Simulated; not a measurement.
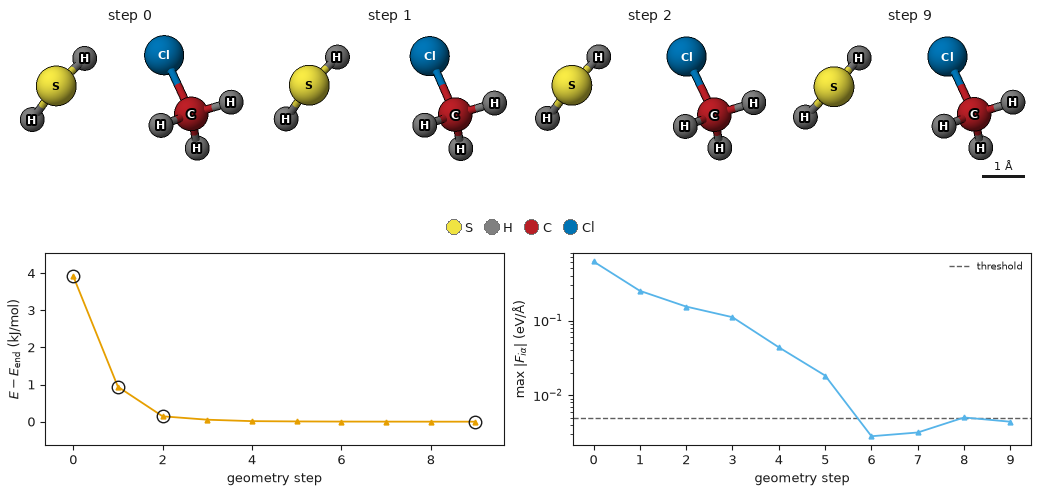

Frames of a relaxation of CH5ClS, marked on the history of the run. The picture is a ball-and-stick view, seen at a tilt.

These are results of an electronic-structure code, RKS PBE0-D4/def2-TZVP, not measurements.

Input file:
```yaml
crystal:
  periodic: [false, false, false]
  atoms:
    - {symbol: S, position_ang: [0.244877, 0.233981, -2.441021]}
    - {symbol: H, position_ang: [-0.067782, -0.758130, -1.553129]}
    - {symbol: H, position_ang: [-1.015425, 0.741968, -2.362221]}
    - {symbol: C, position_ang: [0.226072, 0.088540, 1.312861]}
    - {symbol: Cl, position_ang: [-0.478911, -1.494011, 0.830437]}
    - {symbol: H, position_ang: [1.150789, -0.096732, 1.888824]}
    - {symbol: H, position_ang: [-0.510138, 0.628925, 1.935157]}
    - {symbol: H, position_ang: [0.450518, 0.655559, 0.388991]}
basis:
  gaussian: {orbitals: def2-TZVP}
hamiltonian: {xc: pbe0, dispersion: d4}
relax: {f_tol: 0.005, max_steps: 200}
```

Command:
```bash
dft run in.yaml --threads 4 --pin off --events-out ev --progress --plain --max-ram 9574MiB
```

### Describe the path.

The energy falls by 3.92 kJ/mol in 9 geometry steps. The largest force component goes from 0.62 to 0.0044 eV/Å. H3 moves most after the best rigid fit: 0.19 Å. By element the largest moves are H 0.19 Å, Cl 0.09 Å, C 0.07 Å, S 0.06 Å. Near-neighbour distances that change, for instance: S1–H2 1.368 → 1.345 Å, C4–Cl5 1.798 → 1.777 Å, S1–H3 1.361 → 1.342 Å, C4–H6 1.105 → 1.087 Å. Cost: 5.5 s on 4 threads of AMD EPYC 9R45 96-Core, on a shared host. From step 0 to 1: H2 moves most (0.19 Å), energy −2.98 kJ/mol. From step 1 to 2: Cl5 moves most (0.10 Å), energy −0.80 kJ/mol. From step 2 to 9: S and H atoms move most (0.06 Å), energy −0.14 kJ/mol.

```csv
step,"E − E(0), kJ/mol","largest force component, eV/Å"
0,0.00,0.6175
1,-2.98,0.2501
2,-3.78,0.1538
3,-3.87,0.1108
4,-3.91,0.0438
5,-3.92,0.0183
6,-3.92,0.0028
7,-3.92,0.0032
8,-3.92,0.0050
9,-3.92,0.0044
```

Limits of the set-up: the start holds two separate molecules, 2.5 Å apart at their closest, whose relative position is a soft coordinate.
